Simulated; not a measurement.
**Single-point calculation of MoTe$_{2}$ (part 1 of 2)**

System: MoTe$_{2}$ (slab, 6 atoms in the cell).
Method: DFT, LC-wPBE, plane waves, PAW, no spin polarisation.

The geometry comes from this level: r2scan-rvv10. Figures and captions count atoms from 1; the log counts them from 0 in places.

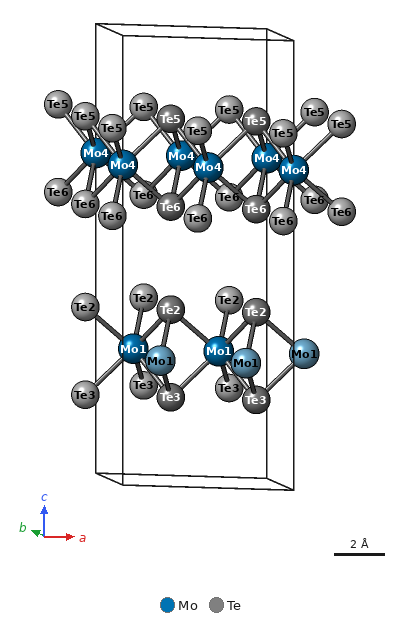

Figure 1. The structure (ball-and-stick view of the 2 × 1 repeat of the cell, with the vacuum cut short, seen slightly off an axis; neighbours outside the cell are drawn fainter; atoms are numbered from 1 in the order of the input). An atom can appear more than once, as a periodic image.

**Input**
```yaml
crystal:
  lattice:
    - [3.538197206, 0.0, 0.0]
    - [-1.769098603, 3.064168664, 0.0]
    - [0.0, 0.0, 45.5343651168]
  atoms:
    - { symbol: Mo, position: [0.3333333333, 0.6666666667, 0.2216932716] }
    - { symbol: Te, position: [0.6666666667, 0.3333333333, 0.2611385503] }
    - { symbol: Te, position: [0.6666666667, 0.3333333333, 0.1822904957] }
    - { symbol: Mo, position: [0.0, 0.0, 0.3932269085] }
    - { symbol: Te, position: [0.6666666667, 0.3333333333, 0.4326296844] }
    - { symbol: Te, position: [0.6666666667, 0.3333333333, 0.3537816298] }
  periodic: [true, true, false]
kpoints:
  mp_grid: { grid: [6, 6, 1] }
hamiltonian:
  xc: lc_wpbe
scf:
  occupations: { method: fixed }
  n_extra_bands: 5
output:
  forces: true
  stress: true
  eigenvalues: true
```

Hardware: 4 threads of Arm Neoverse V1, 24 GiB of memory available, shared host.

Launch command:
```bash
dft run input.yaml --threads 4 --pin off --max-ram 5529MiB --backend cpu --events-out ev --progress --plain --runs-dir out
```

**The program's output**
```
Warning: crystal.periodic: the lattice vector that does not repeat stood 0.000° off the slab's normal, 45.534 Å along it as the deck builds it. The run solves the slab on a vector along the normal, 46.598 Å long, with every atom where it was (on the deck's vector they left 34.14 Å outside them, and the widest stretch free of ions among them is 4.22 Å). A fractional position that the run reports is one of the run's cell, which starts as this one, and not of the deck's: it goes into a deck with that cell's vectors. The slab on that cell runs as it stands in a deck that lists each atom with its symbol and moment, types crystal.periodic and leaves out crystal.checkpoint, crystal.saddle_side, crystal.structure_sha256, crystal.space_group, crystal.setting, crystal.reduce_to_primitive, crystal.supercell, crystal.defects and each atom's wyckoff. Where those keys changed the vectors of the plane, lay the indices of each lattice_plane and lattice_line anew on these rows. Along the normal they count this vector already. An outside_sphere can name other atoms there (type this run's as sites). In the order of the run's atom list the slab is: crystal.lattice: [[3.538197206, 0.0, 0.0], [-1.769098603, 3.064168664, 0.0], [0.0, -0.0, 46.59807204261858]]; position: [0.33333333330000003, 0.6666666667000001, 0.21663261870018424]; position: [0.6666666666999999, 0.3333333333, 0.2551774692428635]; position: [0.6666666666999999, 0.3333333333, 0.17812930073447333]; position: [0.0, 0.0, 0.38425061039034597]; position: [0.6666666666999999, 0.3333333333, 0.42275392835605685]; position: [0.6666666666999999, 0.3333333333, 0.3457057598476667];
Warning: output.stress: scf.convergence.dr2_threshold = 1e-7 eV (the SCF's general default) is looser than the 6e-10 eV advised for a printed stress (1e-10 eV for each atom of the cell: 6). What an SCF threshold leaves in a stress goes as its square root, and in the free energy as the threshold itself, and one threshold admits the most on a small cell: of the crystals measured, under no hybrid functional and no lock of the moments, on runs that ended without the residual-converged pass, on stresses that held no estimate of that error, the worst erred by over 100 MPa in a component at 1e-7 eV an atom and by under 5 at 1e-10. Set scf.convergence.dr2_threshold to 6e-10 eV or tighter. The threshold is an SCF's pass mark: one that does not reach it within its budget of iterations ends unconverged, or closes short of it on a stop that the run arms, and scf.convergence.dr2_threshold's page says what that costs each kind of run
Warning: output.stress: scf.exx.energy_threshold = 1e-6 eV is looser than the 6e-8 eV advised for a stress under a hybrid functional (1e-8 eV for each atom of the cell: 6). Every SCF of the exchange loop can meet its threshold on dr2 while the loop round them stops early: no threshold on dr2 bounds what that leaves in the stress. Set scf.exx.energy_threshold to 6e-8 eV or tighter. The threshold is the loop's pass mark: a loop that does not reach it within its budget of cycles ends unconverged, and scf.exx.energy_threshold's page has the law
crystal.periodic: the lattice vector that does not repeat stood 0.000° off the slab's normal, 45.534 Å along it as the deck builds it. The run solves the slab on a vector along the normal, 46.598 Å long, with every atom where it was (on the deck's vector they left 34.14 Å outside them, and the widest stretch free of ions among them is 4.22 Å). A fractional position that the run reports is one of the run's cell, which starts as this one, and not of the deck's: it goes into a deck with that cell's vectors. The slab on that cell runs as it stands in a deck that lists each atom with its symbol and moment, types crystal.periodic and leaves out crystal.checkpoint, crystal.saddle_side, crystal.structure_sha256, crystal.space_group, crystal.setting, crystal.reduce_to_primitive, crystal.supercell, crystal.defects and each atom's wyckoff. Where those keys changed the vectors of the plane, lay the indices of each lattice_plane and lattice_line anew on these rows. Along the normal they count this vector already. An outside_sphere can name other atoms there (type this run's as sites). In the order of the run's atom list the slab is: crystal.lattice: [[3.538197206, 0.0, 0.0], [-1.769098603, 3.064168664, 0.0], [0.0, -0.0, 46.59807204261858]]; position: [0.33333333330000003, 0.6666666667000001, 0.21663261870018424]; position: [0.6666666666999999, 0.3333333333, 0.2551774692428635]; position: [0.6666666666999999, 0.3333333333, 0.17812930073447333]; position: [0.0, 0.0, 0.38425061039034597]; position: [0.6666666666999999, 0.3333333333, 0.42275392835605685]; position: [0.6666666666999999, 0.3333333333, 0.3457057598476667];
scf.n_extra_bands = 5 over 46 filled bands (N_el = 92.0): the run solves 51 bands
Engine: dft, aarch64-unknown-linux-gnu
Pseudopotentials: kind: paw
Pseudopotential: Mo, paw, valence charge 14, recommended cutoff 420 eV (normal), Mo.paw
Pseudopotential: Te, paw, valence charge 16, recommended cutoff 420 eV (normal), Te.paw
Functional definition: LC-wPBE
  parameter omega = 0.4/bohr
  exchange = pbe_x_sr(omega) + exact_x_lr(omega)
  correlation = pbe_c
davidson cushion auto → on  (no smearing: the cushion is to keep the highest requested band from converging to the state above it; pin scf.eigensolver.cushion to override)
Crystal: 6 atoms, lattice volume = 505.199 Å³
Basis set: ecut = 420 eV, 9773 PW (Γ), exchange–correlation on 48×48×640 points (8 copies of the dense FFT grid, shifted against one another)
Bands: 51, of which v1, the nominal top of the filled ones, is band 46 counted from 1 (45 counted from 0)
Symmetry: 12 space group operations
Space group: P-3m1 (ITA 164), of the structure as read, at distance tolerance 8.0e-5 Å
k-points: 7 of 36
Non-local potential: Mo, projectors of the file, l = 0: 3, l = 1: 2, l = 2: 2, l = 3: 1
Non-local potential: Te, projectors of the file, l = 0: 2, l = 1: 2, l = 2: 2, l = 3: 2
PAW form: soft (Blöchl's): semilocal exchange-correlation on the pseudo side does not see the compensation charge
PAW frozen core: Mo, regenerated for the run's functional, and the local potential with it (the file was generated under x = pbe(κ = 0.804, μ = 0.2195149727645171), c = pbe(β = 0.06672455060314922))
PAW frozen core: Te, regenerated for the run's functional, and the local potential with it (the file was generated under x = pbe(κ = 0.804, μ = 0.2195149727645171), c = pbe(β = 0.06672455060314922))
PAW one-centre angular grid: Mo, 590 points (default); XC on 64 Gauss nodes
PAW one-centre angular grid: Te, 590 points (default); XC on 64 Gauss nodes
Initial density: superposition of atomic densities (neutral atoms: chi_scale 0, normalization atom), corrected by the library's trained network
Initial wavefunctions: pseudopotential atomic-orbital guess
Functional: x = pbe(κ = 0.804, μ = 0.2195149727645171), c = pbe(β = 0.06672455060314922), warm-up for x = pbe(κ = 0.804, μ = 0.2195149727645171) + 1 (exact − pbe) at long range (ω = 0.7558904498503081 Å⁻¹), c = pbe(β = 0.06672455060314922)
SCF iter   1: F=—  HF=-37833.412288 eV  |F-HF|=—  |Δ(HF+E_count)|=         —  Δρ=2.67e-3  dr2=6.78e-2  ethr=1.77e-3  ⟨swp⟩=6.0  Hψ=1508  notcnv=0
preconditioner: auto → none  [insulator: Δε(μ)=1.105 eV  Ē_g=6.207 eV  n_scr=36 (ndim 8)  ℏωp=9.9 eV  f_vac=0.675]
SCF iter   2: F=—  HF=-37833.540705 eV  |F-HF|=—  |Δ(HF+E_count)|=   1.28e-1  Δρ=3.84e-3  dr2=1.49e0  ethr=7.36e-5  ⟨swp⟩=5.4  Hψ=1113  notcnv=0
SCF iter   3: F=—  HF=-37833.426265 eV  |F-HF|=—  |Δ(HF+E_count)|=   1.14e-1  Δρ=1.27e-3  dr2=2.58e-2  ethr=7.36e-5  ⟨swp⟩=4.3  Hψ=950  notcnv=0
SCF iter   4: F=—  HF=-37833.429904 eV  |F-HF|=—  |Δ(HF+E_count)|=   3.64e-3  Δρ=1.04e-3  dr2=1.77e-2  ethr=2.81e-5  ⟨swp⟩=3.0  Hψ=838  notcnv=0
iter 5 solved again at ethr=6.70e-7 eV; its pass at ethr=1.92e-5 eV (dr2=6.17e-4 eV) is discarded
SCF iter   5: F=—  HF=-37833.428293 eV  |F-HF|=—  |Δ(HF+E_count)|=   1.61e-3  Δρ=3.09e-4  dr2=7.77e-4  ethr=6.70e-7  ⟨swp⟩=4.0  Hψ=1714  notcnv=0
eigensolver tolerance schedule calibrated: the retry pair's looser diagonalisation under-reported the residual by θ = 0.21 (0.14/decade); ethr = c·dr2/N_el runs at the constant in force after the calibration composes with the one it found (an armed cap, an earlier calibration), c = 5.0e-2
SCF iter   6: F=-37833.428436 eV  HF=-37833.428404 eV  |F-HF|=3.13e-5  |Δ(HF+E_count)|=   1.11e-4  Δρ=1.14e-4  dr2=3.18e-5  ethr=4.23e-7  ⟨swp⟩=3.0  Hψ=855  notcnv=0
SCF 1 stopped early in 6 iterations: F = -37833.428436 eV  dr2 = 3.18e-5
  greatest PAW one-centre occupation: 0.998 electrons in one spin orbital (limit 2), on the Mo atom at site 3 (counted from 0), in its partial waves of l = 0
Initial density: handed on by an earlier stage of this run
Initial wavefunctions: those handed on with the density
Functional: x = pbe(κ = 0.804, μ = 0.2195149727645171) + 1 (exact − pbe) at long range (ω = 0.7558904498503081 Å⁻¹), c = pbe(β = 0.06672455060314922)
Exchange kernel: α = 0.0000 at short range, 1.0000 at long range (ω = 0.7559 Å⁻¹), several ranges, Wigner–Seitz truncation, v(0) = 21905.6298 eV·Å³, q-mesh 6×6×1, nearest image of the exchange supercell L = 21.23 Å, pair-density grid 24×24×320, without the augmentation charges, whose exchange is taken in its separable form by FFT convolution over the k-point mesh (the finest that the files' search goes to), smooth part of the exact exchange by density-matrix convolution
Frozen-core exchange: fock
SCF iter   1: F=—  HF=-37819.783868 eV  |F-HF|=—  |Δ(HF+E_count)|=         —  Δρ=7.18e-3  dr2=5.17e-1  ethr=3.45e-7  ⟨swp⟩=10.6  Hψ=2097  notcnv=0
preconditioner: auto → none  [insulator: Δε(μ)=5.109 eV  Ē_g=12.368 eV  n_scr=36 (ndim 8)  ℏωp=9.9 eV  f_vac=0.674]
SCF iter   2: F=—  HF=-37819.758778 eV  |F-HF|=—  |Δ(HF+E_count)|=   2.51e-2  Δρ=5.07e-3  dr2=5.33e-1  ethr=3.45e-7  ⟨swp⟩=7.9  Hψ=1945  notcnv=0  defer=2
SCF iter   3: F=—  HF=-37819.656153 eV  |F-HF|=—  |Δ(HF+E_count)|=   1.03e-1  Δρ=1.54e-3  dr2=7.77e-2  ethr=3.45e-7  ⟨swp⟩=8.7  Hψ=1759  notcnv=0  defer=1
SCF iter   4: F=—  HF=-37819.928595 eV  |F-HF|=—  |Δ(HF+E_count)|=   2.72e-1  Δρ=2.17e-3  dr2=4.42e-2  ethr=3.45e-7  ⟨swp⟩=6.3  Hψ=1658  notcnv=0
SCF iter   5: F=—  HF=-37819.960943 eV  |F-HF|=—  |Δ(HF+E_count)|=   3.23e-2  Δρ=1.11e-3  dr2=1.06e-2  ethr=3.45e-7  ⟨swp⟩=5.0  Hψ=1442  notcnv=0
SCF iter   6: F=—  HF=-37819.967814 eV  |F-HF|=—  |Δ(HF+E_count)|=   6.87e-3  Δρ=6.04e-4  dr2=5.52e-3  ethr=3.45e-7  ⟨swp⟩=5.0  Hψ=1419  notcnv=0
SCF iter   7: F=—  HF=-37819.966780 eV  |F-HF|=—  |Δ(HF+E_count)|=   1.03e-3  Δρ=3.80e-4  dr2=3.33e-3  ethr=3.45e-7  ⟨swp⟩=4.1  Hψ=1234  notcnv=0
SCF iter   8: F=—  HF=-37819.966333 eV  |F-HF|=—  |Δ(HF+E_count)|=   4.46e-4  Δρ=6.49e-5  dr2=5.16e-4  ethr=3.45e-7  ⟨swp⟩=4.0  Hψ=1189  notcnv=0
SCF iter   9: F=—  HF=-37819.966777 eV  |F-HF|=—  |Δ(HF+E_count)|=   4.44e-4  Δρ=5.50e-5  dr2=2.11e-4  ethr=1.37e-7  ⟨swp⟩=3.3  Hψ=959  notcnv=0
SCF iter  10: F=-37819.966678 eV  HF=-37819.966783 eV  |F-HF|=1.06e-4  |Δ(HF+E_count)|=   6.43e-6  Δρ=3.98e-5  dr2=1.50e-4  ethr=8.00e-8  ⟨swp⟩=4.9  Hψ=1094  notcnv=0
SCF 2 stopped early in 10 iterations: F = -37819.966678 eV  dr2 = 1.50e-4
  Residual-converged pass: ⟨swp⟩=5.6  Hψ=1443  notcnv=0  max |occ|·‖R‖ = 6.4e-6 eV (tolerance 6.7e-6 eV)  dr2=1.50e-4  dr2_onsite=8.47e-7  max |Δocc| = 0.0e0
hybrid outer 1: dexx = +5.316e-1 eV, tail = 3.11e-3 eV
Exchange kernel: α = 0.0000 at short range, 1.0000 at long range (ω = 0.7559 Å⁻¹), several ranges, Wigner–Seitz truncation, v(0) = 21905.6298 eV·Å³, q-mesh 6×6×1, nearest image of the exchange supercell L = 21.23 Å, pair-density grid 24×24×320, without the augmentation charges, whose exchange is taken in its separable form by FFT convolution over the k-point mesh (the finest that the files' search goes to), smooth part of the exact exchange by density-matrix convolution
Frozen-core exchange: fock
```

The LC-wPBE single point behind this (6 atoms in its input) took 4.7 min (wall time) on 4 threads of Arm Neoverse V1. The machine was shared with other jobs. The program was a development build.
